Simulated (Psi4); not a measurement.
# M06-2X/def2-SVP (core potential, sweep point 7) run of SnH4 (SMILES [SnH4])

What is the vertical ionisation energy of SnH4 at M06-2X/def2-SVP (core potential, sweep point 7)? 

Program for the calculation: Psi4 1.11.

4 further runs of the same task are left out: 4 set aside as unsound or not needed.

## 1. The structure to begin with

SnH4 has 5 atoms, charge 0, and is taken as a singlet. SMILES: `[SnH4]`. Geometry: relaxed at PBE0-D4/def2-TZVP.

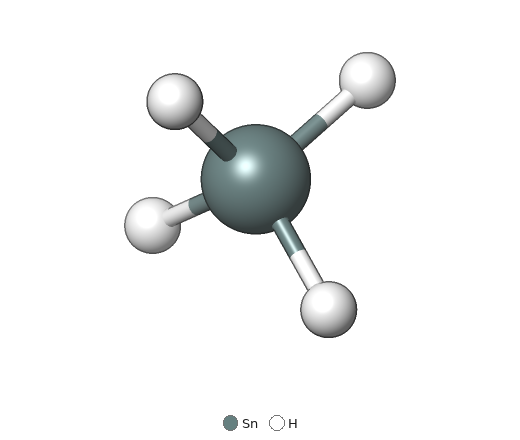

The structure, seen from a chosen angle (tin teal, hydrogen white).

## 2. A single-point energy at M06-2X/def2-SVP (core potential, sweep point 7)

h4sn.inp reads:

```
memory 1600 mb

molecule system {
  0 1
  Sn     0.000030     0.000010     0.000040
  H      0.823920    -0.853480     1.222940
  H     -1.563610     0.403420     0.543140
  H     -0.116810    -0.974610    -1.392490
  H      0.856470     1.424640    -0.373640
  symmetry c1
}

set {
  basis def2-SVP
  puream true
  scf_type pk
  dft_radial_points 150
  dft_spherical_points 974
}

energy_value, wavefunction = energy('m06-2x', return_wfn=True)
```

Started as:

```console
psi4 -i h4sn.inp -o h4sn.out -n 1
```

h4sn.out:

```text
Psi4 1.11 release

   => Loading Basis Set <=

    Name: DEF2-SVP
    Role: ORBITAL
    Keyword: BASIS

    !!!  WARNING: ECP capability is in beta. Please check occupations closely.  !!!

         ---------------------------------------------------------
                                   SCF
                              RKS Reference
                        1 Threads,   1525 MiB Core
         ---------------------------------------------------------

  ==> Geometry <==

    Molecular point group: c1
    Full point group: C1

    Geometry (in Angstrom), charge = 0, multiplicity = 1:

       Center              X                  Y                   Z               Mass
    ------------   -----------------  -----------------  -----------------  -----------------
         SN           0.000001219797     0.000000569239     0.000001707716   119.902201630000
         H            0.823891219797    -0.853489430761     1.222901707716     1.007825032230
         H           -1.563638780203     0.403410569239     0.543101707716     1.007825032230
         H           -0.116838780203    -0.974619430761    -1.392528292284     1.007825032230
         H            0.856441219797     1.424630569239    -0.373678292284     1.007825032230

  Running in c1 symmetry.

  Rotational constants: A =      2.16125  B =      2.16104  C =      2.16051 [cm^-1]
  Rotational constants: A =  64792.60171  B =  64786.46286  C =  64770.59466 [MHz]
  Nuclear repulsion =   28.473969965174199

  Charge       = 0
  Multiplicity = 1
  Electrons    = 26
  Nalpha       = 13
  Nbeta        = 13

  ==> Algorithm <==

  SCF Algorithm Type is PK.
  DIIS enabled.
  MOM disabled.
  Fractional occupation disabled.
  Guess Type is SAD.
  Energy threshold   = 1.00e-06
  Density threshold  = 1.00e-06
  Integral threshold = 1.00e-12

  ==> Primary Basis <==

  Basis Set: DEF2-SVP
    Blend: DEF2-SVP
    Number of shells: 22
    Number of basis functions: 46
    Number of Cartesian functions: 48
    Spherical Harmonics?: true
    Max angular momentum: 2

  Core potential: DEF2-SVP
    Number of shells: 4
    Number of ECP primitives: 18
    Number of ECP core electrons: 28
    Max angular momentum: 3

  ==> DFT Potential <==

   => LibXC <=

    Version 7.1.2

   => Composite Functional: M06-2X <=

    Deriv               =              1
    GGA                 =           TRUE
    Meta                =           TRUE

    Exchange Hybrid     =           TRUE
    MP2 Hybrid          =          FALSE

   => Exchange Functionals <=

    1.0000   XC_HYB_MGGA_X_M06_2X

   => Exact (HF) Exchange <=

    0.5400               HF

   => Correlation Functionals <=

    1.0000   XC_MGGA_C_M06_2X

   => LibXC Density Thresholds  <==

    XC_MGGA_C_M06_2X:  1.00E-12
    XC_HYB_MGGA_X_M06_2X:  1.00E-15

   => Molecular Quadrature <=

    Radial Scheme          =       TREUTLER
    Pruning Scheme         =           NONE
    Nuclear Scheme         =       TREUTLER

    Blocking Scheme        =         OCTREE
    BS radius alpha        =              1
    Pruning alpha          =              1
    Radial Points          =            150
    Spherical Points       =            974
    Total Points           =         696693
    Total Blocks           =           4772
    Max Points             =            256
    Max Functions          =             46
    Weights Tolerance      =       1.00E-15

  ==> Integral Setup <==

  Using in-core PK algorithm.
   Calculation information:
      Number of atoms:                   5
      Number of AO shells:              22
      Number of primitives:             43
      Number of atomic orbitals:        48
      Number of basis functions:        46

      Integral cutoff                 1.00e-12
      Number of threads:                 1

  Performing in-core PK
  Using 1169642 doubles for integral storage.
  We computed 32131 shell quartets total.
  Whereas there are 32131 unique shell quartets.

  ==> DiskJK: Disk-Based J/K Matrices <==

    J tasked:                  Yes
    K tasked:                  Yes
    wK tasked:                  No
    Memory [MiB]:               34
    Schwarz Cutoff:          1E-12

  Cached 33.3% of DFT collocation blocks in 0.726 [GiB].

  Minimum eigenvalue in the overlap matrix is 1.9541725022E-02.
  Reciprocal condition number of the overlap matrix is 4.8598386335E-03.
    Using symmetric orthogonalization.

  ==> Pre-Iterations <==

  SCF Guess: Superposition of Atomic Densities via on-the-fly atomic UHF (no occupation information).

   -------------------------
    Irrep   Nso     Nmo
   -------------------------
     A         46      46
   -------------------------
    Total      46      46
   -------------------------

  ==> Iterations <==

                        Total Energy        Delta E     RMS |[F,P]|

   @RKS iter SAD:  -215.05076913868737   -2.15051e+02   0.00000e+00
   @RKS iter   1:  -216.54297849211463   -1.49221e+00   4.62559e-03 ADIIS/DIIS
   @RKS iter   2:  -216.56724303964063   -2.42645e-02   2.18284e-03 ADIIS/DIIS
   @RKS iter   3:  -216.57087283810455   -3.62980e-03   1.91129e-04 ADIIS/DIIS
   @RKS iter   4:  -216.57090312977340   -3.02917e-05   9.50991e-06 DIIS
   @RKS iter   5:  -216.57090341526273   -2.85489e-07   2.15936e-06 DIIS
   @RKS iter   6:  -216.57090342494598   -9.68325e-09   4.23232e-07 DIIS
  Energy and wave function converged.

  ==> Post-Iterations <==

   Electrons on quadrature grid:
      Ntotal   =   26.0000000007 ; deviation = 7.224e-10

    Orbital Energies [Eh]
    ---------------------

    Doubly Occupied:

       1A     -5.326858     2A     -3.641118     3A     -3.641115
       4A     -3.641114     5A     -1.154289     6A     -1.154288
       7A     -1.154288     8A     -1.148939     9A     -1.148935
      10A     -0.578669    11A     -0.375724    12A     -0.375710
      13A     -0.375678

    Virtual:

      14A      0.063092    15A      0.063136    16A      0.063154
      17A      0.087717    18A      0.214764    19A      0.259799
      20A      0.259803    21A      0.259812    22A      0.351958
      23A      0.351970    24A      0.483642    25A      0.483681
      26A      0.483696    27A      0.625774    28A      0.796929
      29A      0.796955    30A      0.797012    31A      1.403857
      32A      1.403859    33A      1.403863    34A      1.582772
      35A      1.582800    36A      1.582833    37A      1.715108
      38A      1.715252    39A      1.752309    40A      1.920511
      41A      1.920616    42A      1.920655    43A     14.884744
      44A     14.884950    45A     14.885030    46A     51.730672

    Final Occupation by Irrep:
              A
    DOCC [    13 ]
    NA   [    13 ]
    NB   [    13 ]

  @RKS Final Energy:  -216.57090342494598

   => Energetics <=

    Nuclear Repulsion Energy =             28.4739699651741986
    One-Electron Energy =                -434.9521801477307577
    Two-Electron Energy =                 199.3540730215553651
    DFT Exchange-Correlation Energy =      -9.4467662639447809
    Empirical Dispersion Energy =           0.0000000000000000
    VV10 Nonlocal Energy =                  0.0000000000000000
    Total Energy =                       -216.5709034249459819

Computation Completed

Properties will be evaluated at   0.000000,   0.000000,   0.000000 [a0]

Properties computed using the SCF density matrix

 Multipole Moments:

 ------------------------------------------------------------------------------------
     Multipole            Electronic (a.u.)      Nuclear  (a.u.)        Total (a.u.)
 ------------------------------------------------------------------------------------

 L = 1.  Multiply by 2.5417464519 to convert [e a0] to [Debye]
 Dipole X            :          0.0003112           -0.0002235            0.0000877
 Dipole Y            :          0.0001428           -0.0001043            0.0000384
 Dipole Z            :          0.0004081           -0.0003129            0.0000952
 Magnitude           :                                                    0.0001350

 ------------------------------------------------------------------------------------

	total time  =         20 seconds =       0.33 minutes

    Psi4 run time: 0:00:20.94
```

It took 23 s on 1 thread of Intel Xeon at 2.70GHz, shared host; peak memory 1 GiB.

(Part 1 of 2 ends here.)
